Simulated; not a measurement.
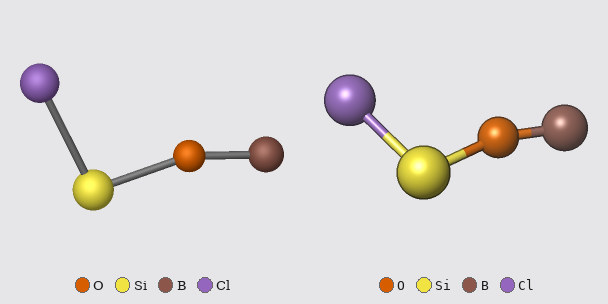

Both panels show the same species.

The computed structure is the end point of a PBE0-D4/def2-TZVP optimisation. No frequency run is at hand to confirm it as a minimum.

**Which formula does it have?**

BSiClO, 4 atoms: 1 boron, 1 silicon, 1 chlorine and 1 oxygen.

**Count the bonded pairs by element.**

1 O–Si, 1 B–O, 1 Cl–Si. Sticks follow a distance rule.

**Give the symmetry (Schoenflies symbol).**

Cs.

**How many atoms are distinct by symmetry?**

4: 1 O, 1 Si, 1 B, 1 Cl.

The parts below concern this one geometry. Atoms keep their numbers from picture to picture.

Electronic properties

No frequency run is at hand to confirm it as a minimum. Properties computed with RKS PBE0-D4/def2-TZVPP.

**What is the HOMO energy (Kohn–Sham orbital)?**

−7.00 eV.

**What is the LUMO energy (Kohn–Sham orbital)?**

−3.14 eV.

Dipole moment

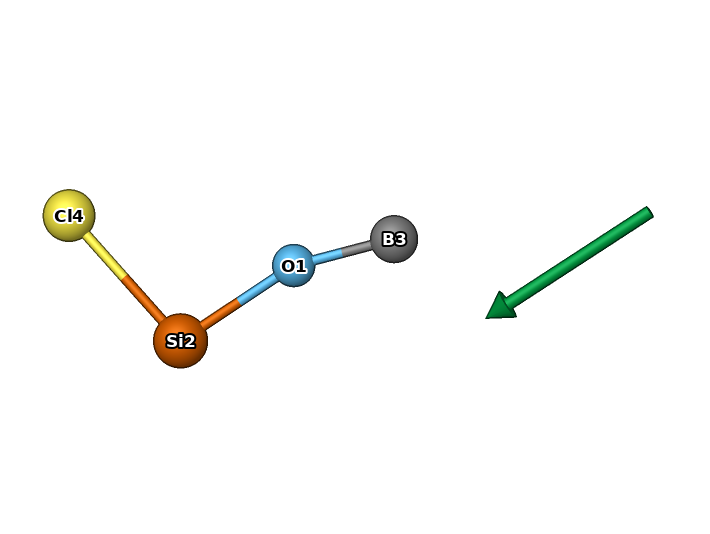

The arrow beside the molecule shows the direction of the dipole moment, from the negative to the positive end (its length means nothing). No frequency run is at hand to confirm it as a minimum. Method: RKS PBE0-D4/def2-TZVP.

**How large is the dipole moment?**

2.81 D; it points from the side of B3 to the side of Cl4 (the outermost atoms at the two ends).

Charges

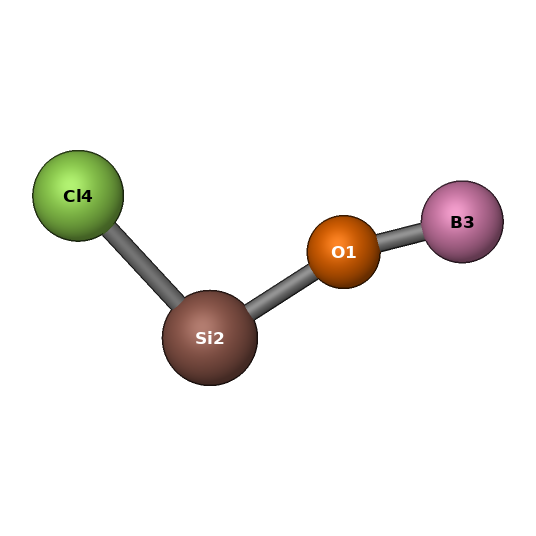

The questions are on Mulliken charges. No frequency run is at hand to confirm it as a minimum. Level of theory: RKS PBE0-D4/def2-TZVP.

**Which atom carries the highest charge (most positive or least negative)?**

Si2 (0.42 e).

**And the lowest?**

Cl4 (−0.19 e).

Give the Mulliken charges atom by atom.

```tsv
atom	value (e)
O1	−0.18
Si2	0.42
B3	−0.04
Cl4	−0.19
```

Mulliken values depend strongly on the basis set and can even reverse the polarity of a bond.

Wall time of the runs with 4 atoms in the input: PBE0-D4/def2-TZVPP, 1.4 s; PBE0-D4/def2-TZVP, 18 s. They ran on 2 threads of Arm Neoverse V2. Launch command: `dft run in.yaml --threads 2 --pin off --events-out ev --progress --plain --max-ram 4352MiB`. Each time covers all that its run computed. The hosts were shared, and the program was a development build.
